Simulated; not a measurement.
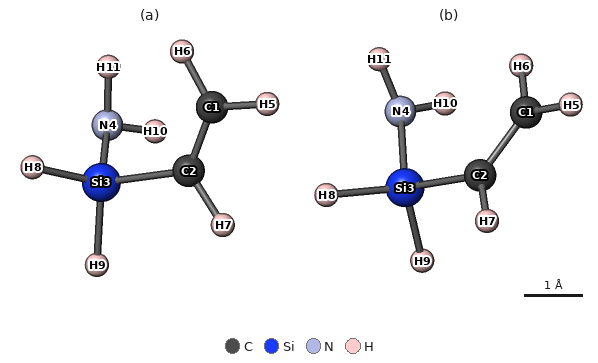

The structure of C2H7NSi (coarse preliminary run) before (left) and after (right) a relaxation, at one scale.

Style: ball-and-stick. Shown from a free direction.

The start comes from a force field.

Computed with RKS PBE-D4/def2-SVP. Set-up: force threshold 0.03 eV/Å; at most 200 steps.

> What changed between the two?

The atom that moves furthest after the best rigid fit is H7 (1.15 Å). By element the largest moves are H 1.15 Å, C 0.35 Å, N 0.30 Å, Si 0.13 Å. Near-neighbour distances that change, for instance: Si3–N4 1.669 → 1.746 Å, C2–Si3 1.813 → 1.886 Å, Si3–H8 1.437 → 1.507 Å, N4–H10 0.953 → 1.023 Å. Bond angles that change, for instance: Si3–N4–H11 104.4° → 119.0°, Si3–N4–H10 112.4° → 119.3°, C2–C1–H6 127.0° → 120.7°. Among other motions, groups turn about C2–Si3 by about 60°. The energy falls by 86.2 kJ/mol in 13 accepted moves (15 points after the start). The largest force component goes from 4.8 to 0.029 eV/Å. The line search rejected the trial steps at points 10, 13 of the run, counted from 0. The forces were under the threshold at step 12 (counted from 0), but the run went on from there.

Time and hardware: the run behind this (11 atoms in its input) took 44 s of wall time on 2 threads (processor not recorded). The program was a development build.
